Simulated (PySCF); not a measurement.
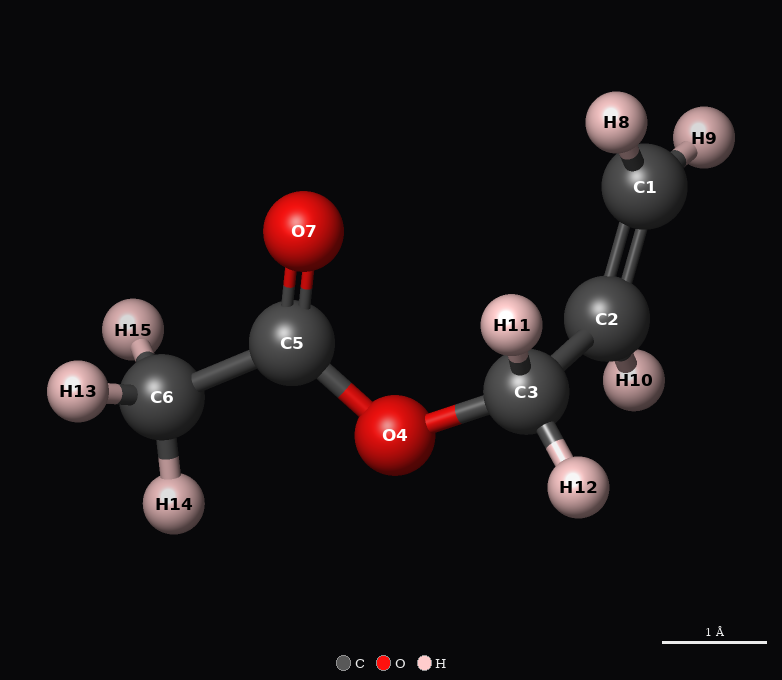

The computed structure is the end point of a PBE0-D3(BJ)/def2-SVP optimisation. No frequency run is at hand to confirm it as a minimum.

Give the bond lengths.

| bond | length (Å) | order |
| --- | --- | --- |
| C1–C2 | 1.332 | double |
| C1–H8 | 1.094 | single |
| C1–H9 | 1.093 | single |
| C2–C3 | 1.495 | single |
| C2–H10 | 1.097 | single |
| C3–O4 | 1.430 | single |
| C3–H11 | 1.100 | single |
| C3–H12 | 1.100 | single |
| O4–C5 | 1.343 | single |
| C5–C6 | 1.501 | single |
| C5–O7 | 1.202 | double |
| C6–H13 | 1.099 | single |
| C6–H14 | 1.096 | single |
| C6–H15 | 1.100 | single |

The PBE0-D3(BJ)/def2-SVP geometry optimisation behind this (15 atoms in its input) took 68 s of wall time on one thread (processor not recorded).
